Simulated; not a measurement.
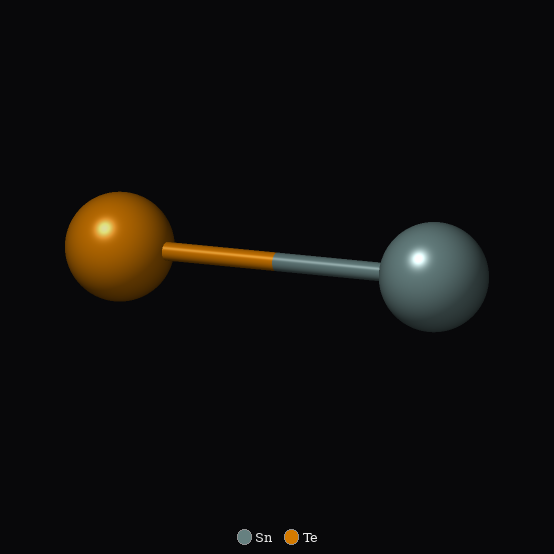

The structure as it stands in the input.

Input:

```yaml
crystal:
  periodic: [false, false, false]
  atoms:
    - {symbol: Sn, position_ang: [0.000000, -0.000000, 0.009477]}
    - {symbol: Te, position_ang: [-0.000000, 0.000000, 2.527293]}
basis:
  gaussian: {orbitals: def2-SVP}
hamiltonian: {xc: {name: revPBE}, dispersion: d4}
md: {timestep: 0.5 fs, n_steps: 50, ensemble: nvt_langevin, temperature: 700, initial_velocities: maxwell_boltzmann, friction: 0.01, seed: 936}
```

Command:

```sh
dft run in.yaml --threads 4 --pin off --events-out ev --progress --plain --max-ram 10444MiB
```

What the program printed (its end):

```
mean field -13128.56205191 eV, -482.4657565489 hartree, gradient 7.1e-5 eV, S^2 0.000000; 1 other end points of the search recorded, 0 dependent functions left out
the calculation of the forces begins
reference -13128.56208196 eV, -482.4657576529 hartree; 23, 23 occupied and 29, 29 virtual orbitals, 611 factors
md step    50: t =    25.00 fs  T =   327.6 K  F+E_penalty+E_count = -13128.66327468 eV  E_kin = 0.084686 eV  (27 SCF iters)
Total energy: -13128.66330472 eV, -482.4694775209 hartree
Atom 0 at    -0.043864    -0.001549    -0.056346 Å, force     0.020310     0.000552     0.841985 eV/Å
Atom 1 at     0.019865     0.000183     2.585643 Å, force    -0.020310    -0.000552    -0.841985 eV/Å
Dipole moment:    -0.012507    -0.000340    -0.518495 e Å
```

The calculation finished and met its thresholds.

Timing: the run behind this (2 atoms in its input) took 16 s of wall time on 4 threads of Arm Neoverse V1. The host was shared, and the program was a development build.
